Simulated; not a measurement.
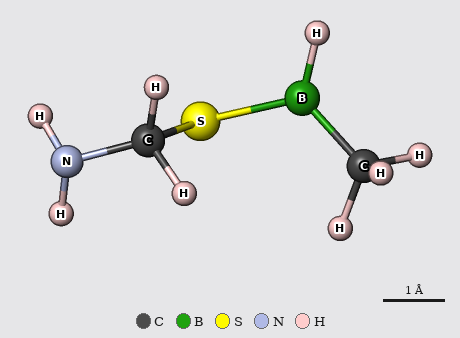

Starting structure of C₂H₈BNS (coarse preliminary run). The picture is a ball-and-stick view, seen face on.

The start comes from a force field.

These are results of RKS PBE-D4/def2-SVP, not measurements.

Input
```yaml
crystal:
  periodic: [false, false, false]
  atoms:
    - {symbol: C, position_ang: [-2.055600, 0.120000, -0.893000]}
    - {symbol: B, position_ang: [-0.716500, -0.548400, -1.184200]}
    - {symbol: S, position_ang: [0.874900, 0.374200, -0.890100]}
    - {symbol: C, position_ang: [1.113600, -0.156200, 0.861000]}
    - {symbol: N, position_ang: [2.247800, 0.371600, 1.457700]}
    - {symbol: H, position_ang: [-1.937200, 1.215100, -0.540900]}
    - {symbol: H, position_ang: [-2.635500, -0.406700, -0.132900]}
    - {symbol: H, position_ang: [-2.656900, 0.214800, -1.849500]}
    - {symbol: H, position_ang: [-0.685400, -1.642800, -1.532300]}
    - {symbol: H, position_ang: [1.080300, -1.275300, 0.936400]}
    - {symbol: H, position_ang: [0.142800, 0.184600, 1.456800]}
    - {symbol: H, position_ang: [2.226200, 1.429600, 1.423400]}
    - {symbol: H, position_ang: [3.022000, 0.084900, 0.902600]}
basis:
  gaussian: {orbitals: def2-SVP}
hamiltonian: {xc: pbe, dispersion: d4}
relax: {f_tol: 0.03, max_steps: 200}
```

Run as
```bash
dft run in.yaml --threads 4 --pin off --events-out ev --progress --plain --max-ram 10444MiB
```

Predict the outcome.

Over 35 accepted moves (39 points after the start) the energy falls by 130.7 kJ/mol. The largest force component goes from 3.5 to 0.022 eV/Å. The line search rejected the trial steps at points 14, 21, 22, 25 of the run, counted from 0. The forces were under the threshold at step 23 (counted from 0), but the run went on from there. The atom that moves furthest after the best rigid fit is S3 (2.40 Å). Largest moves by element: S 2.40 Å, H 1.69 Å, N 0.91 Å, B 0.77 Å, C 0.67 Å. Some distances before and after: B2–S3 1.863 → 1.779 Å, C4–H11 1.189 → 1.108 Å, B2–H9 1.149 → 1.224 Å, S3–C4 1.845 → 1.918 Å. Among the angles between lasting bonds that change: B2–S3–C4 96.8° → 102.7°, H10–C4–H11 103.2° → 108.4°, H7–C1–H8 110.2° → 105.1°. Among other motions, groups turn about S3–C4 by about 125°, B2–S3 by about 90°.

Final geometry:

```xyz
13

C    -2.1235    0.1218   -1.3063
B    -0.7874   -0.1544   -0.5274
S    -0.4890    0.5446    1.0812
C     1.2528   -0.1285    1.5183
N     2.3091    0.0927    0.5951
H    -2.8429    0.7886   -0.7912
H    -2.6314   -0.8471   -1.5142
H    -1.8979    0.5508   -2.3082
H     0.0784   -0.8659   -1.0198
H     1.1080   -1.2122    1.6927
H     1.4661    0.3571    2.4909
H     2.4515    1.0919    0.4050
H     2.1266   -0.3741   -0.3012
```

The end point in the same view:

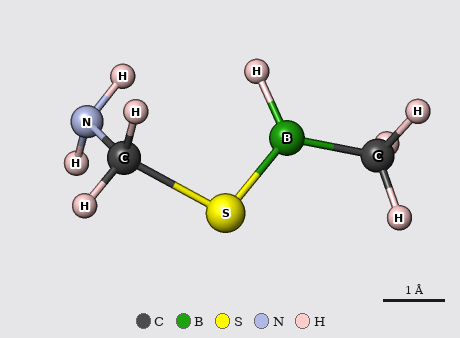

Timing: the run behind this (13 atoms in its input) took 42 s of wall time on 4 threads of Arm Neoverse V2. The host was shared, so the time is rough. The program was a development build.
